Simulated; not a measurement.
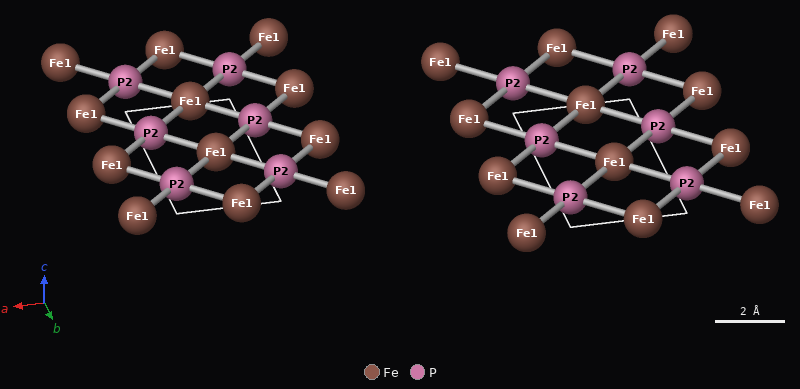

Two geometries of a free-standing layer of FeP (a generated structure, set up in P4/mmm) (coarse preliminary run), drawn at one scale. One is the start of a relaxation, the other its converged end. The picture is a ball-and-stick view of the 1 × 2 repeat of the cell, outlined in the plane, without the vacuum, seen from a free direction.

Level of theory: DFT PBE, scalar-relativistic, plane waves, PAW. (plane-wave cutoff 420 eV; k-point mesh 6 × 6 × 1; occupations gaussian; smearing width 0.1 eV; collinear spin; cell and atoms relaxed; force threshold 0.04 eV/Å; at most 70 steps)

Which geometry has the lower energy?

The left one is the relaxed one. After 6 accepted moves (7 points after the start) the energy has fallen by 252 meV per atom. All forces vanish by symmetry, so only the cell relaxes. The SCF was repeated once at an unchanged geometry on a basis and grid sized afresh for the cell, which shifted the energy by 1.2 meV per atom at most. No atom moves by more than 0.005 Å relative to the cell and the layer's centre. In the plane the drawn cell goes a 3.493 → 3.124 Å (−10.6 %), b 6.986 → 6.248 Å (−10.6 %). Near-neighbour distances that change, for instance: Fe1–P2 2.470 → 2.209 Å. The program noted that it reset the height of the cell. The run may lie on a higher electronic state than the lowest, so the end point isn't shown to be the ground-state structure.

Cost: the PBE cell relaxation behind this (2 atoms in its input) took 2.2 min (wall time) on one thread of Arm Neoverse V1, with a peak memory of 0.57 GiB. The command was `dft run input.yaml --threads 1 --pin off --max-ram 2048MiB --backend cpu --events-out ev --progress --plain --runs-dir out`. The host was shared, and the program was a development build.
